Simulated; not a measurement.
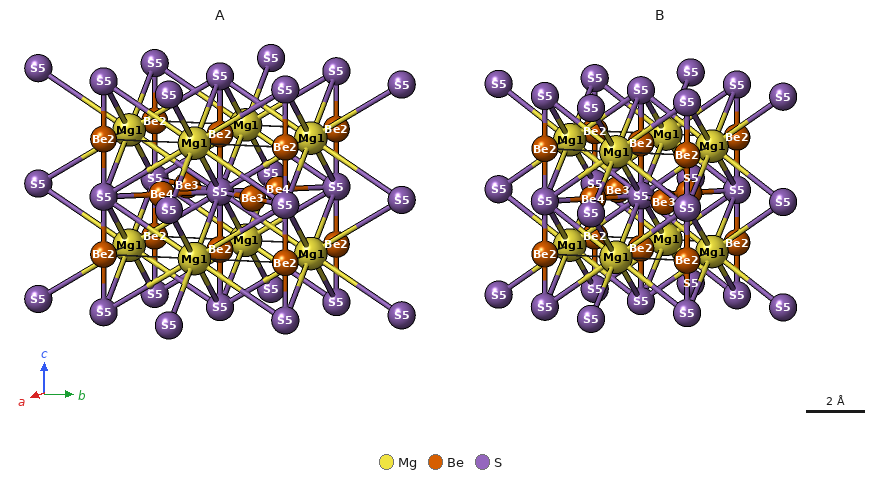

Two geometries of a crystal of MgBe3S (a generated structure, set up in Cmmm) (coarse preliminary run), drawn at one scale. One is the start of a relaxation, the other its converged end. A ball-and-stick model of the conventional cell (2 times the calculation's cell), seen slightly off an axis. Lengths and directions refer to the drawn axes.

These are results of DFT PBE, scalar-relativistic, plane waves, PAW, not measurements. (plane-wave cutoff 420 eV; k-point mesh 6 × 6 × 6; occupations gaussian; smearing width 0.1 eV; no spin polarisation; cell and atoms relaxed; force threshold 0.04 eV/Å; at most 70 steps)

**Which geometry has the lower energy?**

Structure A is the relaxed one. No atom moves by more than 0.005 Å relative to the cell. The drawn cell changes as follows: a 5.214 → 5.343 Å (+2.5 %), b 5.277 → 6.741 Å (+27.7 %), c 3.715 → 4.068 Å (+9.5 %); the volume changes by +43.3 %. Among the contacts that change: Mg1–S5 3.227 → 3.937 Å, Be3–S5 1.855 → 2.150 Å, Be2–S5 1.857 → 2.034 Å, Mg1–S5 (another image) 3.201 → 3.358 Å. Bond angles that change, for instance: Be3–S5–Be4 90.7° → 103.2°, Be3–S5–Be4 89.3° → 76.8°. The space group stays Cmmm (No. 65). Over 9 accepted moves (12 points after the start) the energy falls by 2.342 eV per cell of the calculation. All forces vanish by symmetry, so only the cell relaxes. The pressure goes from 43.69 to −0.08 GPa. The line search rejected the trial step at point 8 of the run. The SCF was repeated twice at an unchanged geometry on a basis and grid sized afresh for the cell, which shifted the energy by 33.8 meV per cell of the calculation at most. The run took 42 s on 1 thread of Arm Neoverse V2, on a shared host, peak memory 0.36 GiB.
